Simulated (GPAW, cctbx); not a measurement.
## How far are the atoms of (PbSe)3(SnSe)3 from free atoms?

Question: by how much does bonding change the X-ray structure factors of (PbSe)3(SnSe)3, and what does a routine refinement make of it?

The cell is a (PbSe)3(SnSe)3 superlattice along [001] of the rock-salt type, started at the mean lattice constant and relaxed freely, with no substrate. All numbers below are calculated.

## Step 1: Find the equilibrium geometry

The density hangs on the geometry, so cell and atoms are relaxed first, with the symmetry held. The cutoff is set higher than for the density because stress converges slowly with plane waves.

Settings: GPAW 26.7.0, PBE, 570 eV, 5×5×2 k-points (along the axes of the calculation cell), Fermi–Dirac width 0.05 eV, BFGS to 0.03 eV/Å.

```text
cell
1.0
     4.341635636    0.000000000    0.000000000
     0.000000000    4.341635636    0.000000000
     0.000000000    0.000000000   18.420000000
Pb Se Sn
3 6 3
Direct
0.000000000 0.000000000 0.833333333
0.500000000 0.500000000 0.000000000
0.000000000 0.000000000 0.166666667
0.500000000 0.500000000 0.833333333
0.000000000 0.000000000 0.000000000
0.500000000 0.500000000 0.166666667
0.000000000 0.000000000 0.333333333
0.500000000 0.500000000 0.500000000
0.000000000 0.000000000 0.666666667
0.500000000 0.500000000 0.333333333
0.000000000 0.000000000 0.500000000
0.500000000 0.500000000 0.666666667
```

```console
$ OMP_NUM_THREADS=1 mpirun -n 4 gpaw python run.py > gpaw.log
```

```text
BFGS:    0      -50.425053        0.171244
BFGS:    1      -50.426743        0.161519
BFGS:    2      -50.442070        0.101836
BFGS:    3      -50.442782        0.103997
BFGS:    4      -50.445283        0.088934
BFGS:    5      -50.447348        0.051833
BFGS:    6      -50.448332        0.018671
cell  4.3332 4.3332 18.4231  90.00 90.00 90.00
volume 345.921 A^3, largest force 0.019 eV/A, largest stress 0.02 GPa
```

After 6 steps the volume has changed by -0.4 % and the energy by -0.023 eV; the largest stress left is 0.02 GPa. It took 5.5 min on 4 cores of Arm Neoverse V2 (shared host), peak memory 1.9 GiB.

Relaxed structure: P4/mmm (no. 123), a = 4.3332 Å, b = 4.3332 Å, c = 18.4231 Å, α = 90.00°, β = 90.00°, γ = 90.00°.

| atom | mult. | x | y | z |
| --- | --- | --- | --- | --- |
| Pb1 | 2 | 0 | 0 | 0.8312 |
| Pb2 | 1 | 1/2 | 1/2 | 0 |
| Sn1 | 2 | 1/2 | 1/2 | 0.3355 |
| Sn2 | 1 | 0 | 0 | 1/2 |
| Se1 | 2 | 1/2 | 1/2 | 0.8296 |
| Se2 | 1 | 0 | 0 | 0 |
| Se3 | 2 | 0 | 0 | 0.3368 |
| Se4 | 1 | 1/2 | 1/2 | 1/2 |

## Step 2: The all-electron density

X-rays see the whole electron density, so the PAW density is rebuilt with its core regions. Subtracting spherical free atoms from the same code cancels the cores and leaves the deformation density Δρ, the part due to bonding.

Settings: PBE, 450 eV, 6×6×2 k-points (along the axes of the calculation cell), Fermi–Dirac width 0.05 eV; primitive cell of 12 atoms.

```console
$ OMP_NUM_THREADS=1 mpirun -n 4 gpaw python run.py > gpaw.log
```

```text
|iter:   1|       0s |  -51.477437 | -0.10 |       |
|iter:   2|       5s |  -51.196135 | -1.68 | -1.24 |
|iter:   3|      10s |  -50.234610 | -1.38 | -1.30 |
...
|iter:   9|      42s |  -50.219086c| -5.76 | -3.58 |
|iter:  10|      47s |  -50.219084c| -6.67 | -4.08c|
|iter:  11|      53s |  -50.219084c| -7.55c| -4.60c|
```

```text
grid (48, 48, 192)  electrons 600.000  moved by bonding 2.172 e
deformation density beyond 0.5 A of the nuclei: max 0.048, min -0.031 e/A^3
atom        x       y       z   Voronoi charge  moment
Pb1    0.0000  0.0000  0.8312      0.298       0.00
Pb2    0.5000  0.5000  0.0000      0.300       0.00
Pb3    0.0000  0.0000  0.1688      0.298       0.00
Sn4    0.5000  0.5000  0.3355      0.260       0.00
Sn5    0.0000  0.0000  0.5000      0.259       0.00
Sn6    0.5000  0.5000  0.6645      0.260       0.00
Se7    0.5000  0.5000  0.8295     -0.295       0.00
Se8    0.0000  0.0000  0.0000     -0.302       0.00
Se9    0.5000  0.5000  0.1705     -0.295       0.00
Se10   0.0000  0.0000  0.3369     -0.263       0.00
Se11   0.5000  0.5000  0.5000     -0.256       0.00
Se12   0.0000  0.0000  0.6631     -0.263       0.00
mean inner potential of superposed free atoms 15.978 V
total magnetic moment 0.000 muB
```

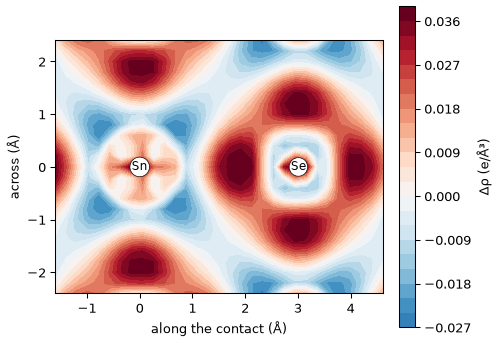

Deformation density in a plane through the shortest contact of the Sn atom at the origin; red gains electrons, blue loses them.

Se gains most (-0.28 e) and Pb loses most (+0.30 e), in averages over each element's sites; Se is the most electronegative element, but the order of the others doesn't follow electronegativity. Such charges fall far short of formal ones, since overlapping free atoms already put density on their neighbours. Along the shortest contact from the Sn atom at the map's origin, Sn–Se at 3.01 Å, Δρ is +0.03 e/Å³ at the midpoint and highest, +0.05, 1.92 Å from Sn (points within 0.5 Å of a nucleus left out): little piles up between the atoms. At the midpoints of other shortest contacts it is +0.03 (Pb–Se, 3.06 Å) e/Å³. Point values carry grid noise of about 0.01 e/Å³. The run needed 11 iterations, 68 s.

## Step 3: From the density to structure factors

The Fourier components of Δρ, added to those of the free atoms, give the static X-ray structure factors; the Mott–Bethe relation turns them into the Fourier components V of the potential that fast electrons feel.

```text
static structure factors of the conventional cell: F in electrons, V (Mott-Bethe) in volts
   h  k  l      d  |F| table  |F| free   |F| DFT   change   |V| free  |V| DFT  change %
   0  0  1 18.4231    58.171    58.140    58.137   -0.003     0.471    0.483      2.6
   0  0  2  9.2115     1.475     1.472     1.472   -0.001     0.015    0.015        -
   0  0  3  6.1410    31.437    31.353    31.352   -0.002     0.288    0.289      0.3
   0  0  4  4.6058     3.537     3.528     3.537    0.009     0.043    0.040     -6.1
   1  0  0  4.3332    30.996    30.906    30.893   -0.013     0.272    0.275      1.2
   1  0  1  4.2181     0.588     0.586     0.584   -0.002     0.003    0.003        -
   1  0  2  3.9210    62.303    62.132    62.050   -0.082     0.522    0.539      3.2
   0  0  5  3.6846    86.715    86.556    86.649    0.092     1.091    1.074     -1.5
   1  0  3  3.5405   177.244   177.063   175.965   -1.098     2.499    2.682      7.3
   1  0  4  3.1560    58.734    58.622    58.641    0.019     0.521    0.519     -0.5
   0  0  6  3.0705   515.003   515.012   515.648    0.636    10.351   10.271     -0.8
   1  1  0  3.0640   516.580   516.590   517.211    0.621    10.376   10.299     -0.7
   1  1  1  3.0225    55.097    54.988    55.018    0.030     0.394    0.391     -0.9
   1  1  2  2.9074     1.382     1.380     1.381    0.002     0.012    0.012        -
```

The largest X-ray change is -1.10 e on 103, 0.6 % of |F|. For electrons V goes as (Z − F)/g², so a change of F counts against Z − F, which is small at low angle and wherever the atoms' terms cancel: |V| of 103 moves by +7.3 % (2.50 to 2.68 V) against -0.6 % in |F|. The last three rows still change by up to 0.62 e; the table stops while the angles are still low. The tabulated Hartree–Fock atoms differ from the free DFT atoms by up to 0.18 e, so the choice of reference atom matters too.

## Step 4: What a spherical-atom refinement makes of it

Routine crystallography fits spherical atoms. To see the bias, intensities are simulated from tabulated atoms plus the DFT change ΔF, so that bonding alone can misfit (15932 reflections of the full sphere, merged to the counts below, to 0.45 Å, 1 % proportional noise plus counting noise, assumed isotropic U as listed, Δρ smeared by the mean U) and refined with cctbx over different ranges.

| range | data | R1 | GooF | U Pb1 (true 0.0032) | U Pb2 (true 0.0032) | U Sn1 (true 0.0039) | U Sn2 (true 0.0039) | largest shift (Å) | Δρ max, min (e/Å³) |
| --- | --- | --- | --- | --- | --- | --- | --- | --- | --- |
| all data | 1296 | 0.0062 | 0.93 | 0.0032 | 0.0032 | 0.0039 | 0.0039 | 0.0000 | 0.87, -0.87 |
| low resolution, d > 0.84 | 245 | 0.0043 | 0.91 | 0.0033 | 0.0033 | 0.0040 | 0.0039 | 0.0002 | 0.35, -0.33 |
| high order, d < 0.75 | 971 | 0.0069 | 0.92 | 0.0032 | 0.0032 | 0.0039 | 0.0039 | 0.0000 | 0.82, -0.78 |
| occupancies free, d > 0.7 | 393 | 0.0046 | 0.93 | 0.0033 | 0.0032 | 0.0040 | 0.0039 | 0.0002 | 0.51, -0.58 |

With all data GooF is 0.93, so at this noise the bonding hardly shows; the top residual peak lies 1.08 Å from Se and 2.06 Å from Pb. No U is off by more than 3 s.u. at low resolution. With Pb1 held at 1 and the scale free, the other occupancies refine to Pb2 0.999(0.001), Sn1 1.000(0.001), Sn2 0.998(0.002) and Se1 1.000(0.002), within three s.u. of full.

## Step 5: Answer

Bonding moves 2.17 e in the primitive cell of (PbSe)3(SnSe)3 and changes the structure factors of the conventional cell in the table above by at most 1.10 e (103, 0.6 %). The shortest bond, Sn–Se, has Δρ = +0.03 e/Å³ at its midpoint. With all data GooF is 0.93, so at this noise the bonding hardly shows. Limits: static density, frozen cores, no spin–orbit coupling.

[Outputs are excerpts: Python notices, other lines and further rows are left out; steps that failed or that the build refused (PBEsol, TPSS) are not shown.]

[Logs are printed without paths, hosts, clocks, repeated set-up lines and the standing remarks that a program may print on its own settings, such as how far it seeks lower states.]
